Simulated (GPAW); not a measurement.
# Where the electrons go in TiO₂

TiO₂ (space group I4₁/amd, No. 141), a = 3.809 Å and c = 9.703 Å. The map shows the electron density less that of free, spherical, neutral atoms set at the same places, in a plane through a Ti atom and its nearest O neighbour. It comes from a PBE density from GPAW (a 550 eV cutoff and 5 × 5 × 5 k-points). The geometry is the one relaxed with PBE. Orange marks more electrons than in the free atoms, purple fewer; grey discs hide the 0.65 Å about each nucleus in or near the plane.

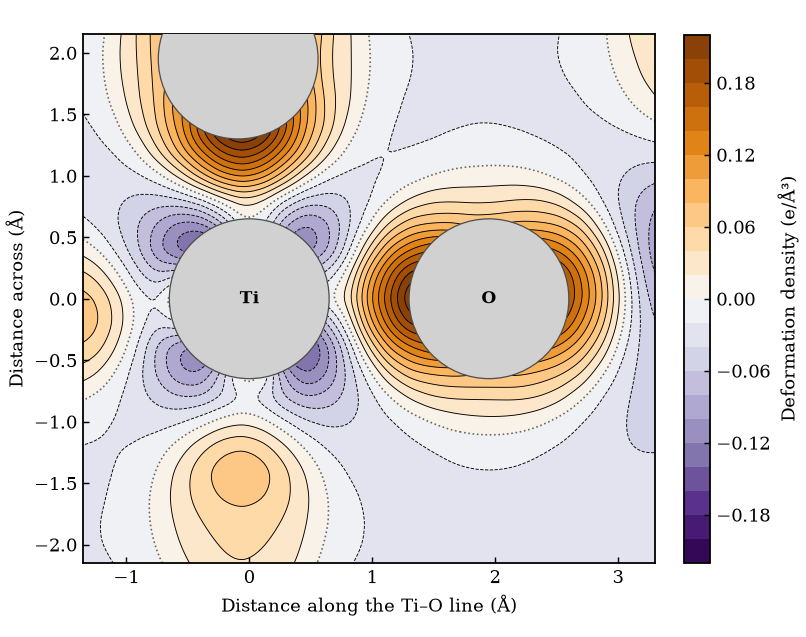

**Does electron density gather or thin out halfway between Ti and O?** It gathers: the map stands at 0.116 e/Å³ there.

**By how much does the density change from one colour step to the next?** By 0.02 e/Å³.

**What would the map show for atoms that didn't interact?** Zero everywhere, since the free atoms' density is taken off.

Summed over the region nearest to each atom, the charges are O −0.25 e and Ti +0.49 e (positive: electrons lost). Charges counted in this way are much smaller than oxidation numbers.

Values given without a source come from calculations.

Cost of the run (GPAW, SCF and density, PBE, TiO2, 6 atoms, k-mesh 5×5×5, cutoff 550 eV): 19 s of wall time on 4 MPI ranks of Arm Neoverse V1, shared host.
